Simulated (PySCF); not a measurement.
C3H16OSi4 (SMILES CC(C)O[SiH2][SiH]([SiH3])[SiH3])

The calculation's input:

```
{"job": {"kind": "nmr", "xc": "PBE0", "basis": "pcSseg-1"}, "charge": 0, "multiplicity": 1}
C      2.630424     1.125549    -0.934170
C      2.134645     0.062224     0.029926
C      2.484678    -1.342714    -0.416086
O      0.722923     0.130819     0.153188
Si    -0.138751     1.168928     1.137921
Si    -2.271390     0.212047     1.046924
Si    -1.820475    -2.058336     0.666621
Si    -3.437248     1.087509    -0.786647
H      2.177483     0.975425    -1.926397
H      2.362861     2.134682    -0.585150
H      3.725034     1.082461    -1.039061
H      2.591760     0.242183     1.024602
H      3.573799    -1.467348    -0.509670
H      2.107189    -2.080071     0.307028
H      2.021504    -1.552928    -1.392512
H      0.443965     1.167769     2.521049
H     -0.096721     2.581722     0.637884
H     -3.040109     0.421054     2.315593
H     -1.308819    -2.227385    -0.725913
H     -0.796550    -2.560752     1.633511
H     -3.062416    -2.878966     0.822967
H     -4.736841     0.376821    -0.994705
H     -3.711796     2.545607    -0.595751
H     -2.593471     0.913485    -2.009144
```

Launched as:

```sh
OMP_NUM_THREADS=1 python probes_run.py task.json out
```

Geometry: PBE0-D3(BJ)/def2-SVP.

These are results of PBE0/pcSseg-1, SCF density, gas phase, non-relativistic in PySCF 2.14.0, not measurements.

Predict the electron density and electron localisation function between the atoms.

Answer. C–C (1.52 Å): ρ is about 1.7 e/Å³ halfway; the ELF peaks at about 0.95 between the atoms, as expected for localised, covalent bonding.
C–H (1.10 Å): ρ at the midpoint is about 1.9 e/Å³; the ELF climbs to about 1 towards the hydrogen, as it does in any bond to H: a covalent bond by its length.

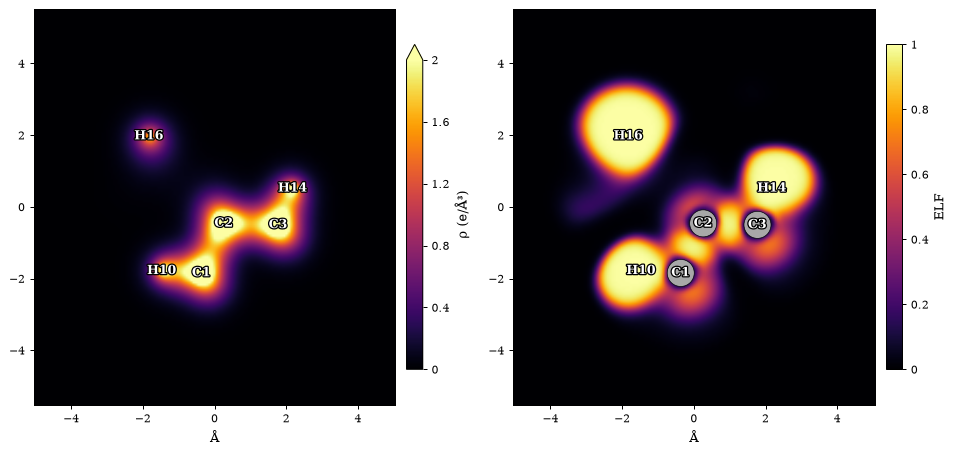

Computed electron density and electron localisation function on the plane of atoms C2, C1 and H10, in this order. Grey discs cover the atomic cores in the ELF map. 

Time and hardware: the PBE0/pcSseg-1 NMR shielding run behind this (24 atoms in its input) took 1.7 min of wall time on one thread (processor not recorded).
